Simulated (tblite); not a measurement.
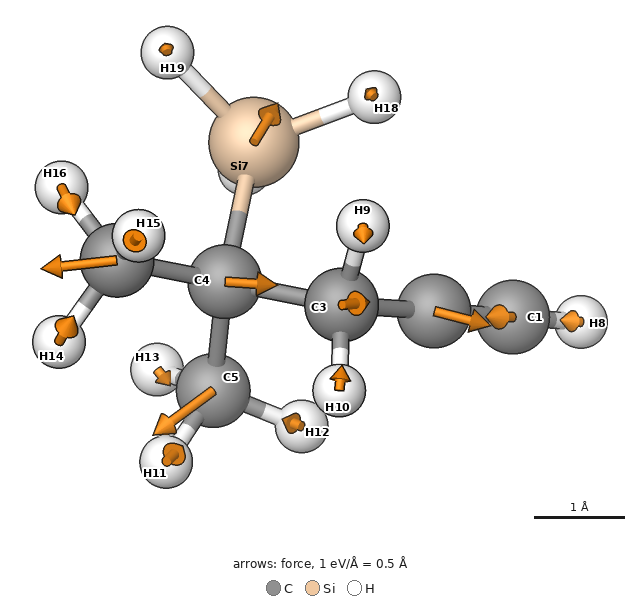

Starting geometry of C6H12Si with the computed forces as orange arrows. A ball-and-stick model, seen at a tilt.

These are results of GFN2-xTB geometry optimisation, gas phase (tblite 0.8.0), not measurements. 

**Is this structure relaxed? If not, where do the atoms go?**

It isn't relaxed: the largest force vector, on a C atom, is 1.80 eV/Å. The final displacements have little in common with the starting forces (cosine between the two patterns 0.21). The atom that moves furthest after the best rigid fit is an H atom (1.26 Å). Largest moves by element: H 1.26 Å, C 0.36 Å, Si 0.16 Å. Some distances before and after: C–Si 2.836 → 3.208 Å, C–Si 1.876 → 1.918 Å, C–H 1.128 → 1.091 Å, C–C 1.479 → 1.447 Å. Bond angles that change, for instance: C–C–C 103.5° → 112.9°, C–C–C 114.2° → 107.9°, H–C–H 113.8° → 108.5°. Among other motions, groups turn about C–Si by about 60°, C–C by about 45°, C–C by about 20°. The energy falls by 18.8 kcal/mol in 156 geometry steps.

Cost: the GFN2-xTB geometry optimisation behind this (19 atoms in its input) took 1.1 s (wall time) on one thread of Arm Neoverse V1, with a peak memory of 0.18 GiB. The host was shared, so the time is rough.
